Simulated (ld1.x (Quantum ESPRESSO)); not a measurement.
# Manganese: generating and testing a TM potential

Do these settings give a usable potential? It is generated, then checked for transferability, scattering, ghosts and hardness.

Program: ld1.x (Quantum ESPRESSO) 7.5. Reference atom: PBE, scalar-relativistic, spherical and spin-unpolarised. All values are calculated.

### Step 1. The design

Typed settings, in words:

| Property | Result |
| --- | --- |
| element | manganese (Mn, Z = 25) |
| type | norm-conserving Troullier–Martins (Kleinman–Bylander form) |
| frozen core | [Ar] |
| valence charge | 7 |
| reference configuration | 3d5.5 4s1.5 4p0 |
| partial waves | 4s (bound): rc 1.80 bohr; 4p (bound, empty): rc 2.95 bohr; 3d (bound): rc 1.95 bohr |
| local potential | the d channel |
| core correction | not asked for |

### Step 2. Generation

Input file Mn.in:

```
 &input
   title='Mn', zed=25., rel=1, dft='PBE', iswitch=3,
   config='[Ar] 3d5.5 4s1.5 4p0',
   nld=3, rlderiv=3.20, eminld=-2.0, emaxld=5.0, deld=0.02
 /
 &inputp
   pseudotype=2, tm=.true., lloc=2,
   nlcc=.false.,
   file_pseudopw='Mn.UPF', file_wfcaegen='ae.wfc', file_wfcncgen='nc.wfc', file_beta='beta', file_chi='chi'
 /
3
4S  1  0   1.50   0.00  1.80  1.80  0.0
4P  2  1   0.00   0.00  2.95  2.95  0.0
3D  3  2   5.50   0.00  1.95  1.95  0.0
 &test
   configts(1)='3d5.5 4s1.5 4p0'
 /
```

Command:

```bash
$ ld1.x < Mn.in > Mn.out
```

What the program wrote to Mn.out (without the banner and most projector matrices):

```text
     Program LD1 v.7.5
     --------------------------- All-electron run ----------------------------

     Mn
     scalar relativistic calculation

     atomic number is 25.00
     dft =PBE   lsd =0 sic =0 latt =0  beta=0.20 tr2=1.0E-14
     Exchange-correlation= PBE
                           (   1   4   3   4   0   0   0)
     mesh =1187 r(mesh) = 100.09544 a.u. xmin = -7.00 dx = 0.01250
     1 Ry =  13.60569312 eV, c = 137.03599908

     n l     nl                  e(Ry)          e(Ha)          e(eV)
     1 0     1S 1( 2.00)      -472.3929      -236.1964     -6427.2324
     2 0     2S 1( 2.00)       -54.4850       -27.2425      -741.3061
     2 1     2P 1( 6.00)       -46.1261       -23.0630      -627.5771
     3 0     3S 1( 2.00)        -6.1403        -3.0701       -83.5426
     3 1     3P 1( 6.00)        -3.8466        -1.9233       -52.3363
     3 2     3D 1( 5.50)        -0.3595        -0.1797        -4.8912
     4 0     4S 1( 1.50)        -0.3368        -0.1684        -4.5825
     4 1     4P 1( 0.00)        -0.0829        -0.0414        -1.1275

     final scf error:  8.9E-15 reached in  28 iterations

     Etot =   -2316.629599 Ry,   -1158.314799 Ha,  -31519.351400 eV

     Ekin =    2342.174317 Ry,    1171.087159 Ha,   31866.905002 eV
     Encl =   -5533.930702 Ry,   -2766.965351 Ha,  -75292.962893 eV
     Eh   =     979.172015 Ry,     489.586007 Ha,   13322.313949 eV
     Exc  =    -104.045229 Ry,     -52.022615 Ha,   -1415.607459 eV

     normalization and overlap integrals

     s(1S/1S) =  1.000000  <r> =   0.0609  <r2> =    0.0050  r(max) =   0.0400
     s(2S/2S) =  1.000000  <r> =   0.2794  <r2> =    0.0922  r(max) =   0.2331
     s(2P/2P) =  1.000000  <r> =   0.2471  <r2> =    0.0751  r(max) =   0.1885
     s(3S/3S) =  1.000000  <r> =   0.8539  <r2> =    0.8422  r(max) =   0.7361
     s(3P/3P) =  1.000000  <r> =   0.9087  <r2> =    0.9757  r(max) =   0.7547
     s(3D/3D) =  1.000000  <r> =   1.2953  <r2> =    2.3380  r(max) =   0.7739
     s(4S/4S) =  1.000000  <r> =   3.2059  <r2> =   12.0015  r(max) =   2.5693
     s(4P/4P) =  1.000000  <r> =   4.8609  <r2> =   28.5277  r(max) =   3.6007

     ------------------------ End of All-electron run ------------------------

     --------------------- Generating NC pseudopotential ---------------------

      Generating local pot.: lloc=2, matching radius rcloc =   1.9500

      Wfc   4S  rcut= 1.788  Using Troullier-Martins method

      Wfc   4P  rcut= 2.948  Using Troullier-Martins method

     ------------------- End of pseudopotential generation -------------------

     [... the all-electron block is printed once more ...]


     Computing logarithmic derivative in   3.19758
     Computing logarithmic derivative in   3.19758
     Computing the partial wave expansion
     R is outside the sphere for l=    0 j= 0.00
     R is outside the sphere for l=    1 j= 0.00
       no projector for channel:   2

     ---------------------- Testing the pseudopotential ----------------------

     Mn
     scalar relativistic calculation

     atomic number is 25.00   valence charge is  7.00
     dft =PBE   lsd =0 sic =0 latt =0  beta=0.20 tr2=1.0E-14
     mesh =1187 r(mesh) = 100.09544 xmin = -7.00 dx = 0.01250

     n l     nl             e AE (Ry)        e PS (Ry)    De AE-PS (Ry)
     3 2     3D   1( 5.50)       -0.35949       -0.35950        0.00000
     1 0     4S   1( 1.50)       -0.33681       -0.33680       -0.00000
     2 1     4P   1( 0.00)       -0.08287       -0.08287       -0.00000

     eps = 4.7E-15  iter = 27

     Etot =   -2316.629599 Ry,   -1158.314799 Ha,  -31519.351400 eV
     Etotps =   -28.164555 Ry,     -14.082278 Ha,    -383.198294 eV

     Ekin =      45.426898 Ry,      22.713449 Ha,     618.064434 eV
     Encl =     -95.547779 Ry,     -47.773890 Ha,   -1299.993760 eV
     Ehrt =      27.480122 Ry,      13.740061 Ha,     373.886111 eV
     Ecxc =      -6.185633 Ry,      -3.092816 Ha,     -84.159822 eV
     Epseu=       0.661836 Ry,       0.330918 Ha,       9.004743 eV

     ---------------------- End of pseudopotential test ----------------------
```

Run time: 1.6 s. Hardware: 1 thread of Neoverse-V1, shared host. This counts the later configuration tests of the new file too.

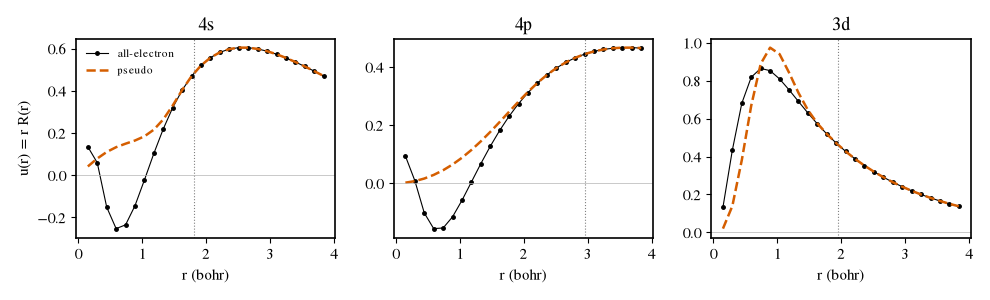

Bound waves of the atom and their pseudo partners (4s, 4p, 3d), with the matching radii dotted. The curves join 26 sampled radii, too few to resolve the innermost nodes.

### Step 3. Configuration tests

Input file Mn.test.in:

```
 &input
   title='Mn', zed=25., rel=1, dft='PBE', iswitch=2,
   config='[Ar] 3d5.5 4s1.5 4p0'
 /
 &test
   file_pseudo='Mn.UPF', nconf=8,
   configts(1)='3d5.5 4s1.5 4p0',
   configts(2)='3d5 4s2 4p0',
   configts(3)='3d5 4s1 4p0',
   configts(4)='3d5 4s0 4p0',
   configts(5)='3d5 4s0 4p2',
   configts(6)='3d6 4s0 4p0',
   configts(7)='3d3 4s0 4p0',
   configts(8)='3d6 4s1 4p0'
 /
```

Command:

```bash
$ ld1.x < Mn.test.in > Mn.test.out
```

Mn.test.out, the pseudopotential blocks, each with the warnings that came before it:

```text
     ---------------------- Testing the pseudopotential ----------------------

     Mn
     scalar relativistic calculation

     atomic number is 25.00   valence charge is  7.00
     dft =PBE   lsd =0 sic =0 latt =0  beta=0.20 tr2=1.0E-14
     mesh =1187 r(mesh) = 100.09544 xmin = -7.00 dx = 0.01250

     n l     nl             e AE (Ry)        e PS (Ry)    De AE-PS (Ry)
     3 2     3D   1( 5.50)       -0.35949       -0.35950        0.00000
     1 0     4S   1( 1.50)       -0.33681       -0.33680       -0.00000
     2 1     4P   1( 0.00)       -0.08287       -0.08287       -0.00000

     eps = 4.9E-15  iter = 27

     Etot =   -2316.629599 Ry,   -1158.314799 Ha,  -31519.351400 eV
     Etotps =   -28.164555 Ry,     -14.082278 Ha,    -383.198294 eV

     Ekin =      45.426898 Ry,      22.713449 Ha,     618.064434 eV
     Encl =     -95.547779 Ry,     -47.773890 Ha,   -1299.993760 eV
     Ehrt =      27.480122 Ry,      13.740061 Ha,     373.886111 eV
     Ecxc =      -6.185633 Ry,      -3.092816 Ha,     -84.159822 eV
     Epseu=       0.661836 Ry,       0.330918 Ha,       9.004743 eV

     ---------------------- End of pseudopotential test ----------------------

     ---------------------- Testing the pseudopotential ----------------------

     Mn
     [...]
     n l     nl             e AE (Ry)        e PS (Ry)    De AE-PS (Ry)
     3 2     3D   1( 5.00)       -0.49765       -0.50328        0.00562  !
     1 0     4S   1( 2.00)       -0.37535       -0.37540        0.00006
     2 1     4P   1( 0.00)       -0.10072       -0.09952       -0.00120

     eps = 7.5E-15  iter = 26

     Etot =   -2316.594182 Ry,   -1158.297091 Ha,  -31518.869530 eV
     Etotps =   -28.127800 Ry,     -14.063900 Ha,    -382.698211 eV
     dEtot_ae =       0.035417 Ry
     dEtot_ps =       0.036755 Ry,   Delta E=      -0.001339 Ry

     [...]
     ---------------------- End of pseudopotential test ----------------------

     Warning: n=2, l=1 expected 0 nodes, found 1
     ---------------------- Testing the pseudopotential ----------------------

     Mn
     [...]
     n l     nl             e AE (Ry)        e PS (Ry)    De AE-PS (Ry)
     3 2     3D   1( 5.00)       -1.09569       -1.10132        0.00563  !
     1 0     4S   1( 1.00)       -0.87298       -0.87102       -0.00196
     2 1     4P   1( 0.00)       -0.52869       -0.60826        0.07957  !

     eps = 4.6E-15  iter = 23

     Etot =   -2315.975618 Ry,   -1157.987809 Ha,  -31510.453542 eV
     Etotps =   -27.509712 Ry,     -13.754856 Ha,    -374.288699 eV
     dEtot_ae =       0.653981 Ry
     dEtot_ps =       0.654843 Ry,   Delta E=      -0.000863 Ry

     [...]
     ---------------------- End of pseudopotential test ----------------------

     ---------------------- Testing the pseudopotential ----------------------

     Mn
     [...]
     n l     nl             e AE (Ry)        e PS (Ry)    De AE-PS (Ry)
     3 2     3D   1( 5.00)       -1.78734       -1.79035        0.00301
     1 0     4S   1( 0.00)       -1.42860       -1.41451       -0.01410  !
     2 1     4P   1( 0.00)       -1.02115       -1.31584        0.29469  !

     eps = 4.1E-16  iter = 12

     Etot =   -2314.829120 Ry,   -1157.414560 Ha,  -31494.854637 eV
     Etotps =   -26.370028 Ry,     -13.185014 Ha,    -358.782512 eV
     dEtot_ae =       1.800479 Ry
     dEtot_ps =       1.794527 Ry,   Delta E=       0.005952 Ry

     [...]
     ---------------------- End of pseudopotential test ----------------------

     BEWARE! Errors in PS-KS equations
     Warning: n=3, l=2 expected 0 nodes, found 1
     ---------------------- Testing the pseudopotential ----------------------

     Mn
     [...]
     n l     nl             e AE (Ry)        e PS (Ry)    De AE-PS (Ry)
     3 2     3D   1( 5.00)       -0.71261       -1.79035        1.07774  !
     1 0     4S   1( 0.00)       -0.50652       -0.53977        0.03325  !
     2 1     4P   1( 2.00)       -0.20048       -0.20437        0.00389

     eps = 7.1E-15  iter = 23

     Etot =   -2316.011362 Ry,   -1158.005681 Ha,  -31510.939855 eV
     Etotps =   -26.778767 Ry,     -13.389384 Ha,    -364.343689 eV
     dEtot_ae =       0.618237 Ry
     dEtot_ps =       1.385788 Ry,   Delta E=      -0.767551 Ry

     [...]
     ---------------------- End of pseudopotential test ----------------------

     ---------------------- Testing the pseudopotential ----------------------

     Mn
     [...]
     n l     nl             e AE (Ry)        e PS (Ry)    De AE-PS (Ry)
     3 2     3D   1( 6.00)       -0.78680       -0.77621       -0.01059  !
     1 0     4S   1( 0.00)       -0.76259       -0.75674       -0.00585  !
     2 1     4P   1( 0.00)       -0.45155       -0.44983       -0.00172

     eps = 2.7E-15  iter = 15

     Etot =   -2316.093436 Ry,   -1158.046718 Ha,  -31512.056536 eV
     Etotps =   -27.628802 Ry,     -13.814401 Ha,    -375.909007 eV
     dEtot_ae =       0.536163 Ry
     dEtot_ps =       0.535753 Ry,   Delta E=       0.000410 Ry

     [...]
     ---------------------- End of pseudopotential test ----------------------

     ---------------------- Testing the pseudopotential ----------------------

     Mn
     [...]
     n l     nl             e AE (Ry)        e PS (Ry)    De AE-PS (Ry)
     3 2     3D   1( 3.00)       -4.46327       -4.47327        0.01000  !
     1 0     4S   1( 0.00)       -3.10609       -3.11231        0.00622  !
     2 1     4P   1( 0.00)       -2.53034       -2.53034        0.00000

     eps = 5.2E-15  iter =  9

     Etot =   -2308.708065 Ry,   -1154.354033 Ha,  -31411.573444 eV
     Etotps =   -20.214590 Ry,     -10.107295 Ha,    -275.033512 eV
     dEtot_ae =       7.921534 Ry
     dEtot_ps =       7.949965 Ry,   Delta E=      -0.028431 Ry

     [...]
     ---------------------- End of pseudopotential test ----------------------

     ---------------------- Testing the pseudopotential ----------------------

     Mn
     [...]
     n l     nl             e AE (Ry)        e PS (Ry)    De AE-PS (Ry)
     3 2     3D   1( 6.00)       -0.24795       -0.24423       -0.00372
     1 0     4S   1( 1.00)       -0.30376       -0.30435        0.00058
     2 1     4P   1( 0.00)       -0.06814       -0.06912        0.00098

     eps = 8.7E-15  iter = 34

     Etot =   -2316.620480 Ry,   -1158.310240 Ha,  -31519.227335 eV
     Etotps =   -28.154243 Ry,     -14.077121 Ha,    -383.057986 eV
     dEtot_ae =       0.009119 Ry
     dEtot_ps =       0.010312 Ry,   Delta E=      -0.001194 Ry

     [...]
     ---------------------- End of pseudopotential test ----------------------
```

1 test gave no usable energy difference (3d5 4s0 4p2).

Energies count from the reference configuration 3d5.5 4s1.5 4p0; the error is all-electron less pseudo. A star marks tests that logged a warning.

| valence configuration | charge | ΔE all-electron (eV) | error AE − PS (meV) |
| --- | --- | --- | --- |
| 3d5 4s2 4p0 | 0 | 0.482 | -18 |
| 3d5 4s1 4p0 * | +1 | 8.898 | -12 |
| 3d5 4s0 4p0 | +2 | 24.497 | +81 |
| 3d6 4s0 4p0 | +1 | 7.295 | +5.6 |
| 3d3 4s0 4p0 | +4 | 107.778 | -387 |
| 3d6 4s1 4p0 | 0 | 0.124 | -16 |

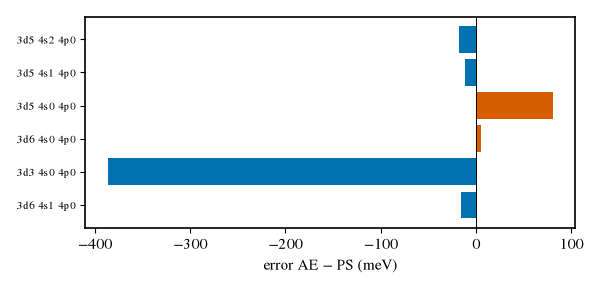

Error of the potential in each test configuration.

### Step 4. Logarithmic derivatives

Taken from the files of the generation run. The phase is arctan(r·u′/u) with u = r·R, unwrapped, with energies in Ry. A pole is an energy at which the radial function vanishes at the test radius. The pseudo phase is shifted by a multiple of π to meet the all-electron one at the reference energy. Levels narrower than the energy grid can be missing from the poles. The last column is the largest difference on the grid between −1 and +1 Ry.

| channel | radius (bohr) | reference (Ry) | poles AE | poles PS | window around the reference with phases within 0.05 rad (Ry) | largest difference near zero (rad) |
| --- | --- | --- | --- | --- | --- | --- |
| s | 3.20 | -0.34 | 0.59 | 0.58, 4.27 | below 1.8 | 0.007 |
| p | 3.20 | -0.08 | 1.34 | 1.33 | below 2.9 | 0.001 |
| d | 3.20 | -0.36 | -0.29, 2.69 | -0.29, 3.06 | below 0.6 | 0.163 |

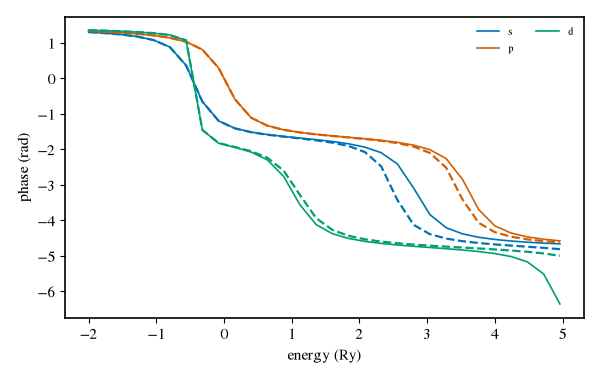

All-electron (solid) and pseudo (dashed) phases against energy.

### Step 5. Plane-wave convergence, by spherical Bessel functions

This step uses the generator's waves and projectors in a separate script. Basis: spherical Bessel functions vanishing at 20 bohr, q² up to the cutoff; potential fixed at the reference.

All-electron valence levels (Ry): 4s -0.3368, 4p -0.0829, 3d -0.3595. The lowest levels of each channel (Ry) by cutoff; the last column sums, over occupied levels, occupation times the distance from the level at 400 Ry. A positive value at high cutoff is not a bound level.

| cutoff (Ry) | s #1 | s #2 | p #1 | p #2 | d #1 | f #1 | Σ f·Δε (mRy) |
| --- | --- | --- | --- | --- | --- | --- | --- |
| 8 | -0.3776 | 0.0009 | -0.0827 | 0.0486 | 0.0539 | 0.1086 | 2334.9 |
| 12 | -1.2214 | -0.2701 | -0.0828 | 0.0486 | 0.0536 | 0.1086 | 2372.3 |
| 18 | -4.0366 | -0.3314 | -0.0828 | 0.0485 | 0.0527 | 0.1086 | 2275.3 |
| 30 | -6.0704 | -0.3357 | -1.3809 | -0.0828 | 0.0187 | 0.1086 | 2081.8 |
| 40 | -6.4793 | -0.3362 | -1.9430 | -0.0828 | -0.2307 | 0.1086 | 709.5 |
| 50 | -6.5338 | -0.3366 | -2.1807 | -0.0828 | -0.3313 | 0.1086 | 155.6 |
| 60 | -6.5411 | -0.3366 | -2.2294 | -0.0828 | -0.3539 | 0.1086 | 31.2 |
| 70 | -6.5424 | -0.3367 | -2.2363 | -0.0828 | -0.3587 | 0.1086 | 4.6 |
| 90 | -6.5427 | -0.3367 | -2.2367 | -0.0828 | -0.3593 | 0.1086 | 1.2 |
| 110 | -6.5444 | -0.3368 | -2.2372 | -0.0828 | -0.3594 | 0.1086 | 0.9 |
| 140 | -6.5452 | -0.3368 | -2.2374 | -0.0828 | -0.3595 | 0.1086 | 0.1 |
| 400 | -6.5453 | -0.3368 | -2.2375 | -0.0828 | -0.3595 | 0.1086 | 0.0 |

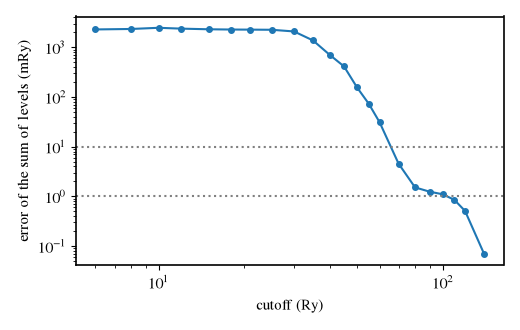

Occupation-weighted error of the valence levels against the cutoff; the dotted lines mark 10 and 1 mRy.

The sum stays within 10 mRy from 70 Ry and within 1 mRy from 110 Ry. The sum leaves out empty levels, which can need more. Ghost test: ghost states, bound below the all-electron valence or empty levels of the same l: s at -89.1 eV, p at -30.4 eV.

### Step 6. Results

| quantity | value |
| --- | --- |
| cutoffs for 10 and 1 mRy, occupied levels | 70 Ry and 110 Ry |
| bound ghosts | s at -89.05 eV, p at -30.44 eV |
| largest test error (AE − PS) | -387 meV, for 3d3 4s0 4p0 (1 test unsolved) |
| largest phase difference near zero energy, channels read | 0.163 rad |

In words: A bound ghost (s, p) makes it unfit for use: electrons can fall into a state that the atom doesn't have. The worst unpolarised test, 3d3 4s0 4p0, is off by 387 meV on 107.8 eV; by total energies transferability rates as poor. That test lies far up in energy; among those under 40 eV, nearer to bonding, the largest error is 81 meV. Of the tests 1 gave no usable energy difference, which is a warning in itself. It counts as of middling hardness, with 70 Ry needed at the looser tolerance. The slowest occupied level is 3d: taken alone it needs 70 Ry to come within 1 mRy, against 35 Ry for 4s. Near zero energy the largest phase difference among the channels read is 0.16 rad, in the d channel. These are tests on the free atom; a crystal test is still owed.
